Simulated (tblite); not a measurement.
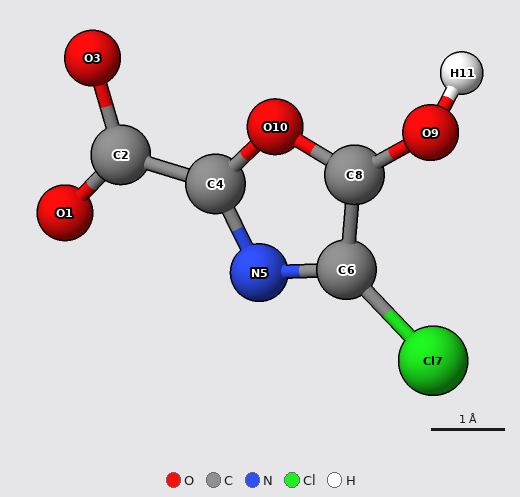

Figure 1. The input geometry (ball-and-stick view, seen at a tilt; atoms are numbered from 1 in the order of the input). Bond lengths as drawn: C–C 1.38 to 1.46 Å, C–Cl 1.74 Å, C–N 1.35 to 1.36 Å, C–O 1.28 to 1.40 Å and H–O 1.00 Å.

## Geometry relaxation, with input and output: C4HClNO4 (charge −1)

- system: C4HClNO4, charge −1, SMILES O=C([O-])c1nc(Cl)c(O)o1
- method: GFN2-xTB geometry optimisation, gas phase (tblite 0.8.0)

It belongs to a series of runs on one base structure; here: H on C replaced by COO-.

## Log
```
step      E/eV     max force
  0    -898.52075    6.580
  1    -899.57758    1.135
  2    -899.63400    1.403
  3    -899.67348    0.984
  4    -899.69391    0.381
  5    -899.70240    0.246
  6    -899.71017    0.217
  7    -899.71433    0.186
  8    -899.71978    0.199
  9    -899.72388    0.219
 10    -899.73015    0.243
 11    -899.73832    0.324
 12    -899.74766    0.334
 13    -899.75573    0.263
 14    -899.76240    0.285
 15    -899.76955    0.278
 16    -899.77720    0.334
 17    -899.78541    0.375
 18    -899.79322    0.386
 19    -899.80307    0.257
 20    -899.80793    0.224
 21    -899.81232    0.140
 22    -899.81525    0.168
 23    -899.81937    0.234
 24    -899.82274    0.367
 25    -899.82948    0.189
 26    -899.83340    0.115
 27    -899.83411    0.076
 28    -899.83450    0.055
 29    -899.83478    0.051
 30    -899.83517    0.054
 31    -899.83562    0.062
 32    -899.83600    0.049
 33    -899.83623    0.041
 34    -899.83635    0.030
 35    -899.83643    0.025
 36    -899.83649    0.032
 37    -899.83657    0.038
 38    -899.83669    0.045
 39    -899.83689    0.049
 40    -899.83713    0.042
 41    -899.83731    0.024
 42    -899.83740    0.025
 43    -899.83746    0.024
 44    -899.83753    0.021
 45    -899.83761    0.020
 46    -899.83767    0.013
 47    -899.83769    0.009
```

## Trajectory as extended XYZ (Å, eV, eV/Å), 10 of the 48 frames kept, from step=0 to step=47
```
11
Properties=species:S:1:pos:R:3:forces:R:3 step=0 energy=-898.52075
O     3.0638   -1.0514    0.6769   -2.2150   1.7350  -0.9380
C     2.3406   -0.0986    0.2320    5.8290   3.0340  -0.3280
O     2.9282    1.1143   -0.1418   -3.2010  -4.7800   1.3620
C     0.8943   -0.1958    0.0989   -2.5710  -2.7470   0.8120
N     0.0982   -1.2523    0.4108    1.3780  -0.6540   0.1730
C    -1.1862   -0.9408    0.1336    0.6110   1.0110  -0.1730
Cl   -2.6233   -1.8973    0.3195    0.9820   0.3500  -0.0180
C    -1.1365    0.3580   -0.3367   -2.3020   0.4340  -0.0770
O    -2.1872    1.1628   -0.7666    0.5430   0.2430   0.5080
O     0.1178    0.7576   -0.3379    0.2240   2.6400  -0.9450
H    -2.3041    2.0463   -0.3145    0.7230  -1.2650  -0.3750
11
Properties=species:S:1:pos:R:3:forces:R:3 step=5 energy=-899.70240
O     3.0247   -1.0476    0.6696   -0.0280   0.1920  -0.0690
C     2.4546   -0.0580    0.2352   -0.2220  -0.0970   0.0030
O     2.8384    1.0479   -0.1282   -0.1010  -0.1860   0.0730
C     0.8391   -0.2391    0.1117    0.0720   0.0660  -0.0250
N     0.1044   -1.2763    0.4040    0.0550   0.1320  -0.0710
C    -1.1712   -0.8976    0.1303   -0.0740   0.0370  -0.0170
Cl   -2.5518   -1.8754    0.3201    0.0510  -0.1340   0.0670
C    -1.1822    0.3856   -0.3286    0.0120   0.0050  -0.0780
O    -2.2042    1.1546   -0.7761   -0.0550  -0.0260   0.0440
O     0.0997    0.8062   -0.3492    0.0480   0.0320   0.1120
H    -2.2460    2.0025   -0.3148    0.2420  -0.0210  -0.0400
11
Properties=species:S:1:pos:R:3:forces:R:3 step=10 energy=-899.73015
O     3.0081   -1.0426    0.6666   -0.1670  -0.0330  -0.0170
C     2.4071   -0.0674    0.2350    0.1460   0.1240   0.0140
O     2.8002    1.0399   -0.1247    0.0080   0.1010  -0.0360
C     0.8314   -0.2256    0.1116    0.0970   0.0060   0.0560
N     0.1084   -1.2675    0.3889   -0.0330   0.0270  -0.0220
C    -1.1698   -0.8949    0.1219   -0.0660  -0.1430  -0.0380
Cl   -2.5204   -1.9156    0.3408    0.0890   0.0270  -0.0300
C    -1.1794    0.3853   -0.3431   -0.1320  -0.1560   0.1310
O    -2.2129    1.1488   -0.7580   -0.0390   0.1130   0.0560
O     0.0918    0.8306   -0.3321    0.0080  -0.2190  -0.0130
H    -2.1591    2.0117   -0.3327    0.0900   0.1530  -0.1010
11
Properties=species:S:1:pos:R:3:forces:R:3 step=16 energy=-899.77720
O     2.9458   -1.0290    0.6550    0.2380  -0.0420   0.0830
C     2.3675   -0.0347    0.2358    0.1080  -0.0410  -0.0630
O     2.7706    1.0695   -0.1254   -0.0110   0.0440   0.0300
C     0.8133   -0.2173    0.1206   -0.2180  -0.0500  -0.1300
N     0.1131   -1.2813    0.3684   -0.0250  -0.0350  -0.0200
C    -1.1752   -0.9406    0.0996   -0.0220   0.0390   0.1340
Cl   -2.4616   -2.0089    0.3588   -0.2160  -0.1440  -0.0530
C    -1.2268    0.3557   -0.3150    0.1460   0.0540  -0.0020
O    -2.2358    1.1897   -0.6692    0.1650   0.1270   0.2220
O     0.0441    0.8096   -0.3147   -0.1040   0.2940   0.0160
H    -1.9495    2.0900   -0.4397   -0.0610  -0.2460  -0.2170
11
Properties=species:S:1:pos:R:3:forces:R:3 step=21 energy=-899.81232
O     2.9818   -1.0091    0.6607   -0.0390   0.0410  -0.0360
C     2.3906   -0.0310    0.2271   -0.1010   0.0080   0.0230
O     2.7708    1.0847   -0.1154   -0.0810  -0.0210  -0.0150
C     0.8005   -0.2279    0.0928    0.0800  -0.0450   0.0430
N     0.0984   -1.2884    0.3487    0.0440  -0.0710  -0.0250
C    -1.2020   -0.9466    0.1272    0.0670   0.0200  -0.0300
Cl   -2.4841   -2.0542    0.3337    0.0370   0.1290  -0.0390
C    -1.2462    0.3549   -0.2759    0.0050   0.0300   0.0720
O    -2.2484    1.2058   -0.5910   -0.0510   0.0520   0.0700
O     0.0160    0.8190   -0.2945    0.0880  -0.0840   0.0480
H    -1.8720    2.0954   -0.5395   -0.0480  -0.0590  -0.1110
11
Properties=species:S:1:pos:R:3:forces:R:3 step=26 energy=-899.83340
O     2.9927   -0.9905    0.6574    0.0260   0.0270  -0.0030
C     2.3721   -0.0286    0.2245    0.0250  -0.0120  -0.0300
O     2.7218    1.0989   -0.1183    0.0240   0.0160  -0.0020
C     0.8089   -0.2544    0.0882   -0.0720   0.0020   0.0060
N     0.1043   -1.3180    0.3206   -0.0480   0.0060   0.0140
C    -1.1936   -0.9486    0.1353   -0.0290  -0.0350  -0.0720
Cl   -2.4962   -2.0340    0.2999   -0.0090   0.0330   0.0170
C    -1.2373    0.3664   -0.2213    0.0360  -0.0180   0.0340
O    -2.2522    1.2200   -0.4949    0.1020  -0.0520  -0.0050
O     0.0311    0.8119   -0.2540   -0.0410   0.0350   0.0490
H    -1.8462    2.0797   -0.6634   -0.0130  -0.0030  -0.0090
11
Properties=species:S:1:pos:R:3:forces:R:3 step=31 energy=-899.83562
O     3.0038   -0.9841    0.6550    0.0190  -0.0060  -0.0170
C     2.3772   -0.0275    0.2210   -0.0190   0.0050   0.0300
O     2.7199    1.1018   -0.1214   -0.0060   0.0010  -0.0260
C     0.8080   -0.2589    0.0932   -0.0180  -0.0040   0.0410
N     0.0998   -1.3229    0.3165    0.0420  -0.0370  -0.0270
C    -1.1967   -0.9528    0.1246    0.0360   0.0100   0.0240
Cl   -2.5082   -2.0222    0.2977   -0.0350  -0.0210   0.0050
C    -1.2337    0.3669   -0.2088   -0.0090   0.0180  -0.0270
O    -2.2478    1.2157   -0.4883   -0.0170   0.0160  -0.0210
O     0.0323    0.8131   -0.2350   -0.0090   0.0150   0.0160
H    -1.8492    2.0735   -0.6802    0.0170   0.0030   0.0030
11
Properties=species:S:1:pos:R:3:forces:R:3 step=37 energy=-899.83657
O     3.0095   -0.9814    0.6492   -0.0050   0.0010  -0.0010
C     2.3759   -0.0257    0.2230    0.0020   0.0000  -0.0180
O     2.7146    1.1019   -0.1291   -0.0110   0.0030  -0.0070
C     0.8058   -0.2578    0.1059    0.0110  -0.0090   0.0020
N     0.1002   -1.3271    0.3112   -0.0050   0.0050   0.0370
C    -1.1968   -0.9557    0.1216   -0.0010   0.0050  -0.0110
Cl   -2.5127   -2.0217    0.2982   -0.0030  -0.0130  -0.0160
C    -1.2350    0.3656   -0.2078    0.0020   0.0100   0.0080
O    -2.2452    1.2170   -0.4943   -0.0150  -0.0020  -0.0070
O     0.0300    0.8148   -0.2200    0.0160  -0.0040   0.0090
H    -1.8408    2.0727   -0.6839    0.0090   0.0030   0.0040
11
Properties=species:S:1:pos:R:3:forces:R:3 step=42 energy=-899.83740
O     3.0181   -0.9763    0.6386    0.0080  -0.0010  -0.0040
C     2.3738   -0.0253    0.2183   -0.0010   0.0010   0.0130
O     2.7015    1.1016   -0.1473    0.0060  -0.0040  -0.0090
C     0.8038   -0.2601    0.1273   -0.0090   0.0090   0.0170
N     0.0954   -1.3284    0.3283   -0.0020   0.0060   0.0070
C    -1.1995   -0.9556    0.1256   -0.0010   0.0000  -0.0090
Cl   -2.5148   -2.0265    0.2795   -0.0020   0.0030  -0.0070
C    -1.2337    0.3664   -0.2026    0.0000  -0.0040  -0.0150
O    -2.2390    1.2171   -0.5102    0.0060   0.0100   0.0220
O     0.0320    0.8137   -0.2013   -0.0060   0.0030  -0.0170
H    -1.8321    2.0760   -0.6822    0.0010  -0.0220   0.0020
11
Properties=species:S:1:pos:R:3:forces:R:3 step=47 energy=-899.83769
O     3.0224   -0.9742    0.6346   -0.0050   0.0000   0.0040
C     2.3735   -0.0244    0.2187    0.0020  -0.0010  -0.0070
O     2.6979    1.1008   -0.1550    0.0030  -0.0020  -0.0010
C     0.8022   -0.2590    0.1377    0.0020   0.0000  -0.0010
N     0.0933   -1.3276    0.3358    0.0040  -0.0010   0.0020
C    -1.2008   -0.9563    0.1252    0.0030   0.0000   0.0040
Cl   -2.5167   -2.0280    0.2700    0.0010   0.0030  -0.0030
C    -1.2337    0.3654   -0.2036   -0.0020  -0.0020  -0.0050
O    -2.2377    1.2189   -0.5054   -0.0060   0.0000   0.0000
O     0.0315    0.8133   -0.1986   -0.0010   0.0010   0.0090
H    -1.8264    2.0736   -0.6854   -0.0020   0.0010  -0.0010
```

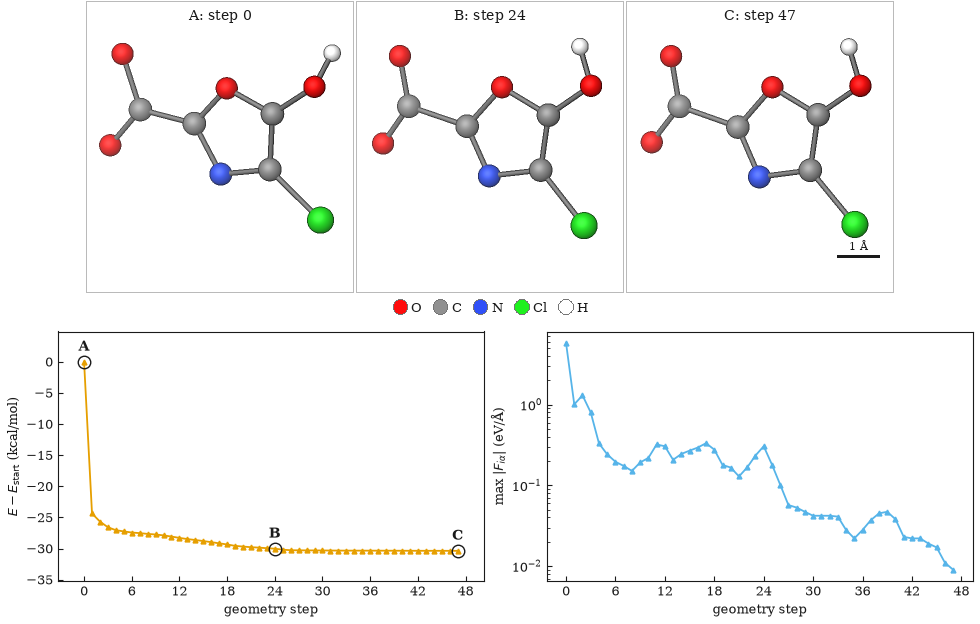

Figure 2. Frames of the relaxation (ball-and-stick view, seen at a tilt) above the curves, on which the letters mark them (steps are counted from 0).

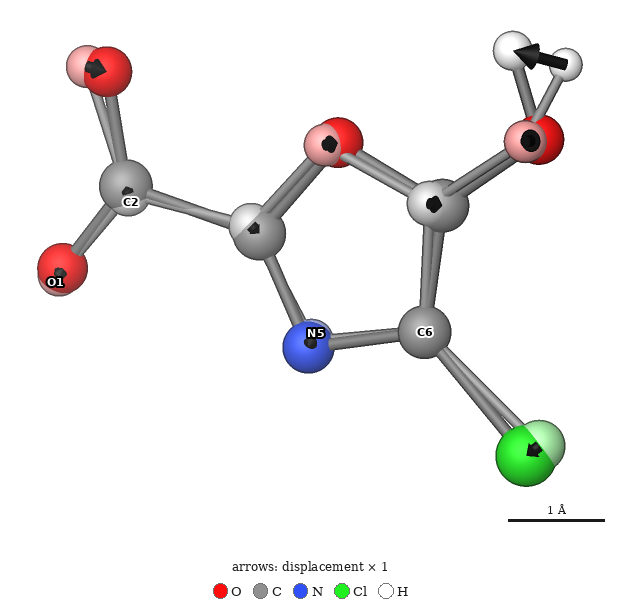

Figure 3. Start (faint) and end (solid) with the displacements as black arrows, at true length (ball-and-stick view, seen at a tilt). The two geometries are laid on each other by the best rigid fit. The energy falls by 30.4 kcal/mol in 47 geometry steps. Largest force component: 5.8 eV/Å at the start, 0.009 eV/Å at the end. The atom that moves furthest after the best rigid fit is H11 (0.60 Å). Largest moves by element: H 0.60 Å, O 0.28 Å, Cl 0.17 Å, C 0.17 Å, N 0.11 Å. Among the contacts that change: C2–O3 1.399 → 1.229 Å, C2–C4 1.456 → 1.591 Å, C4–N5 1.359 → 1.298 Å, C4–O10 1.305 → 1.363 Å. Among the angles that change: O1–C2–O3 120.2° → 132.4°, C8–O9–H11 117.4° → 106.5°, C2–C4–O10 125.0° → 117.1°. (Atoms are counted from 1 in the order of the input.)

The run was set up as follows.

## The input
```
{"job": {"kind": "relax", "xc": "GFN2-xTB", "basis": "xTB"}, "charge": -1, "multiplicity": 1}
O      3.063800    -1.051400     0.676900
C      2.340600    -0.098600     0.232000
O      2.928200     1.114300    -0.141800
C      0.894300    -0.195800     0.098900
N      0.098200    -1.252300     0.410800
C     -1.186200    -0.940800     0.133600
Cl    -2.623300    -1.897300     0.319500
C     -1.136500     0.358000    -0.336700
O     -2.187200     1.162800    -0.766600
O      0.117800     0.757600    -0.337900
H     -2.304100     2.046300    -0.314500
```

The first line tells a small driver script what to run in tblite; the rest is the geometry in Å.

Launched with:
```bash
OMP_NUM_THREADS=1 python <driver script> task.json out
```

## Summary

```csv
quantity,value
outcome,converged
total energy,−899.8377 eV
hardware,"1 CPU thread, shared host"
peak memory,0.18 GiB
```

The GFN2-xTB geometry optimisation behind this (11 atoms in its input) took 0.48 s of wall time on one thread of Intel Xeon at 2.7 GHz. The machine was shared with other jobs.
